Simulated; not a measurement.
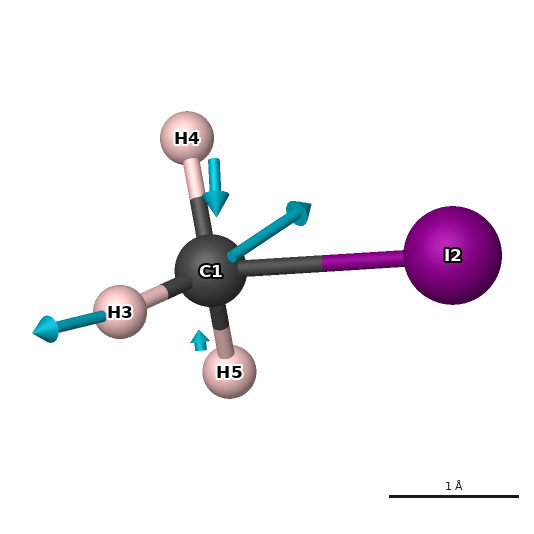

Arrows show the forces on the atoms, 0.3 Å of arrow for 1 eV/Å; forces under a tenth of the largest aren't drawn. Level of theory: ωB97M-V/def2-TZVPP.

On which atom is the force largest, and how large is it?

On C1: 3.31 eV/Å.

Along which bond is the force strongest?

C1–H3, now 1.022 Å: the forces push its atoms apart, so a first step downhill lengthens it.

List the force components in the frame of the picture (x right, y up, z towards the viewer), in eV/Å.

```tsv
atom	Fx	Fy	Fz
C1	2.08	1.38	−2.18
I2	−0.26	0.01	−0.09
H3	−1.82	−0.44	1.72
H4	0.07	−1.49	0.52
H5	−0.06	0.55	0.03
```

Cost: the wB97M-V/def2-TZVPP run behind this (5 atoms in its input) needed 2.4 s of wall time on 4 threads (processor not recorded). The program was a development build.
